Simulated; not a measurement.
## TiSeS monolayer, Janus: optical mode 6 A1 to A' against strain, fitted and tested on a withheld row

System: TiSeS monolayer, Janus, 1 Ti, 1 S and 1 Se in the cell. From the study “TiSeS monolayer, Janus: modes against uniaxial strain along a, the zigzag direction, with the width clamped”.

Method: DFT PBEsol, scalar-relativistic, plane waves, PAW; PAW set soft_1. Settings shared by all rows: cutoff 420 eV. The width is clamped, so the contraction across the strain that a free sheet shows is left out. These are harmonic frequencies at zero temperature: anharmonic shifts, linewidths and thermal expansion are left out. The starting cell was built on a prototype and not taken from a measurement. The PAW files were made for PBE; the program adapts parts of them to the functional of the run, but their partial waves stay those of PBE, an approximation that was not tested in this session. Only the zone centre was solved, so an instability at another wavevector cannot show here.

Optical modes are counted from below at rest and tracked from member to member by their patterns, and modes that stay within 0.3 cm⁻¹ of each other stand once; the cell is clamped and the atoms are relaxed; all runs use 15×15×1 k points and Methfessel-Paxton smearing of 0.2 eV.

Computed values, one withheld:

```
strain (%)  optical mode 6 A1 to A' (cm⁻¹)
        -3                               ?
        -2                          379.92
        -1                          375.40
         0                          370.87
         1                          366.40
         2                          362.03
         3                          357.79
         4                          353.63
         5                          349.50
```

**Question.** Fit the rows given and predict the optical mode 6 A1 to A' at strain = -3 %.

**Law.** A mode that keeps its pattern shifts smoothly with strain, linearly at first; a cubic holds the slope and its change. In symbols, ω = c0 + c1 x + c2 x² + c3 x³, x in %, with optical mode 6 A1 to A' in cm⁻¹.

**Fit.** Least squares on 8 rows gives c0 = 370.861, c1 = -4.4758, c2 = 0.034123 and c3 = 0.0014646.

```
strain (%)  computed      fit  computed − fit
        -2    379.92  379.937          -0.017
        -1    375.40  375.369           0.031
         0    370.87  370.861           0.009
         1    366.40  366.421          -0.021
         2    362.03  362.058          -0.028
         3    357.79  357.780           0.010
         4    353.63  353.598           0.032
         5    349.50  349.518          -0.018
```

At zero strain the mode shifts by -4.48 cm⁻¹, or -1.21 %, for each percent of strain.

**Prediction.** At strain = -3 % the law predicts 384.556 cm⁻¹. The computed value is 384.39 cm⁻¹, 0.166 below the prediction (under 0.1 % of it). The row lies beyond the fitted rows, so this is an extrapolation. The miss is 7.4 times the rms residual of the fit, 0.022.

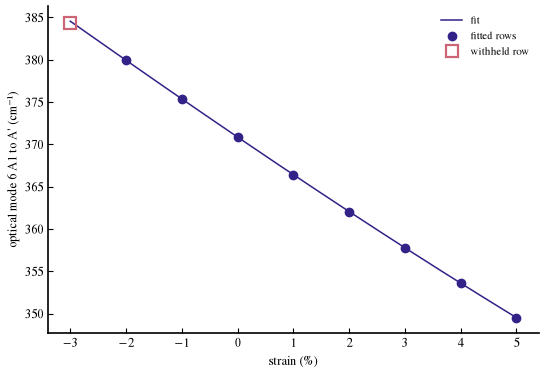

The rows, the fitted law and the withheld row.

Measured cost of this study's runs, whether or not they are used above (PBEsol, TiSeS, 3 atoms, cutoff 420 eV), all on 8 threads of Intel Xeon Platinum 8581C at 2.10GHz (Emerald Rapids), shared host:

| run | k-mesh | runs | wall time |
| --- | --- | --- | --- |
| cell relaxation | 6×6×1 | 1 | 5.2 s |
| cell relaxation | 15×15×1 | 2 | 8.9 to 11 s each |
| DFPT phonons | 15×15×1 | 9 | 36 to 55 s each |
| relaxation of atoms | 15×15×1 | 8 | 18 to 21 s each |

[Logs are printed without paths, hosts, clocks, repeated set-up lines and the standing remarks that a program may print on its own settings, such as how far it seeks lower states.]

[Hosts, paths, dates, database ids (printed as entryN), source tags and the programs' standing remarks are cut or masked in the printed files.]
